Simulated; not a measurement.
# Run report: LiGd2Mg2, geometry relaxation (part 1 of 4)

System: LiGd2Mg2 (slab, 5 atoms in the cell).
Method: DFT, PBE, plane waves, PAW, spin-polarised.

Some settings of this run were made unusual or wrong on purpose. The input holds or restrains some coordinates. Forces given for the steps count only the free coordinates.

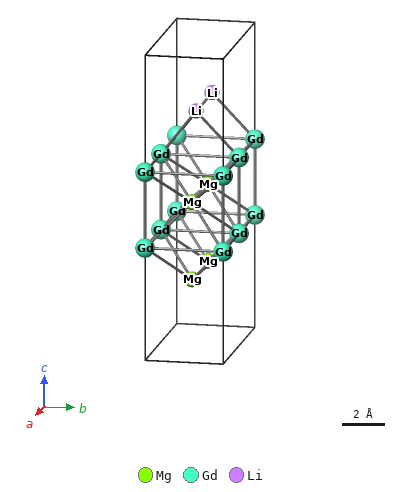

The structure as given in the input (ball-and-stick view of the 2 × 1 repeat of the cell, with the vacuum cut short, seen slightly off an axis). An atom can appear more than once, as a periodic image.

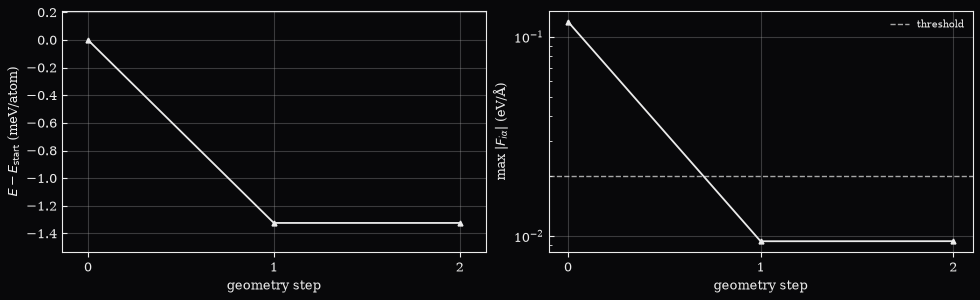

Progress of the restrained relaxation, step by step (the first geometry is step 0 here and step 1 in the log).

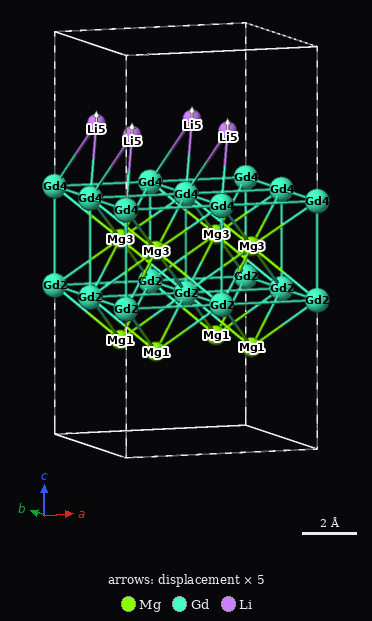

Start (faint) and end (solid) with the displacements as white arrows, magnified 5 times (ball-and-stick view of the 2 × 2 repeat of the cell, with the vacuum cut short, seen slightly off an axis). The energy falls by 1.3 meV per atom in 2 geometry steps. Largest force component: 0.12 eV/Å at the start, 0.0094 eV/Å at the end. The atom that moves furthest is Li5 (0.12 Å). Mg and Gd stay in place. The lattice vectors keep their values. Among the contacts that change: Gd4–Li5 3.248 → 3.342 Å. Among the angles that change: Gd4–Li5–Gd4 72.4° → 70.0°. (Atoms are counted from 1 in the order of the input.)

The input that produced these results follows, with the program's output.

## Input
```yaml
crystal:
  lattice:
    - [3.8339992413, 0.0, 0.0]
    - [0.0, 3.8339992413, 0.0]
    - [0.0, 0.0, 24.750998862]
  atoms:
    - { symbol: Mg, position: [0.5, 0.5, 0.3434204837] }
    - { symbol: Gd, position: [0.0, 0.0, 0.420871888], spin: 7.9 }
    - { symbol: Mg, position: [0.5, 0.5, 0.4977631648] }
    - { symbol: Gd, position: [0.0, 0.0, 0.572551198], spin: 7.79 }
    - { symbol: Li, position: [0.25, 0.5, 0.671133078], spin: 1.0 }
basis:
  ecutwfc: 420
kpoints:
  mp_grid: { grid: [8, 8, 1] }
hamiltonian:
  xc: pbe
scf:
  occupations: { method: methfessel_paxton, width: 1.0 }
  lower_state_search: "off"
  max_iter: 80
output:
  forces: true
  eigenvalues: true
magnetization:
  spin_polarized: true
relax:
  adjacent_minimum: "off"
  f_tol: 0.02
  max_steps: 25
  constraints: [{ sites: [0, 1, 2, 3] }, { site: 4, fix: xy }]
efield:
  axis: 3
  dipole_correction: true
  ramp_width: 0.04
```

Command:
```bash
dft run input.yaml --threads 4 --pin off --max-ram 10240MiB --backend cpu --events-out ev --progress --plain --runs-dir out
```

## Log
```
The last accepted step is kept in [file] (removed where the run ends without a failure and the disk answers)
band count auto-derived: 58, from the close of a first SCF at 46 (N_el = 59.0; filled up to band 30; 46 by the electrons, moments and atoms)
Engine: dft, aarch64-unknown-linux-gnu
Pseudopotentials: kind: paw
Pseudopotential: Mg, paw, valence charge 10, recommended cutoff 420 eV (normal), Mg.paw
Pseudopotential: Gd, paw, valence charge 18, recommended cutoff 420 eV (normal), Gd.paw
Pseudopotential: Li, paw, valence charge 3, recommended cutoff 420 eV (normal), Li.paw
Functional definition: PBE
  parameter kappa = 0.804
  parameter beta = 0.06672455060314922
  exchange = pbe_x(kappa = kappa, mu = beta*pi^2/3)
  correlation = pbe_c(beta = beta)
Crystal: 5 atoms, lattice volume = 363.829 Å³
Basis set: ecut = 420 eV, 7115 PW (Γ), exchange–correlation on 54×54×360 points (8 copies of the dense FFT grid, shifted against one another)
Bands: 46, of which v1, the nominal top of the filled ones, is band 30 counted from 1 (29 counted from 0)
Symmetry: 2 space group operations
k-points: 25 of 64 (time reversal used)
Non-local potential: Mg, projectors of the file, l = 0: 3, l = 1: 2, l = 2: 1
Non-local potential: Gd, projectors of the file, l = 0: 3, l = 1: 2, l = 2: 2, l = 3: 3
Non-local potential: Li, projectors of the file, l = 0: 3, l = 1: 2, l = 2: 1
PAW form: soft (Blöchl's): semilocal exchange-correlation on the pseudo side does not see the compensation charge
PAW one-centre angular grid: Mg, 110 points (default); XC on 64 Gauss nodes
PAW one-centre angular grid: Gd, 590 points (default); XC on 64 Gauss nodes
PAW one-centre angular grid: Li, 110 points (default); XC on 64 Gauss nodes
Initial density: superposition of atomic densities (neutral atoms: chi_scale 0, normalization atom)
Starting moments: Σ|m| = 16.69 μB on 3 of 5 sites
Initial wavefunctions: pseudopotential atomic-orbital guess
Functional: x = pbe(κ = 0.804, μ = 0.2195149727645171), c = pbe(β = 0.06672455060314922)
```

Time and hardware: the run behind this (5 atoms in its input) took 2.4 min on 4 threads of Arm Neoverse V1, with a peak memory of 1.3 GiB. The host was shared, and the program was a development build.
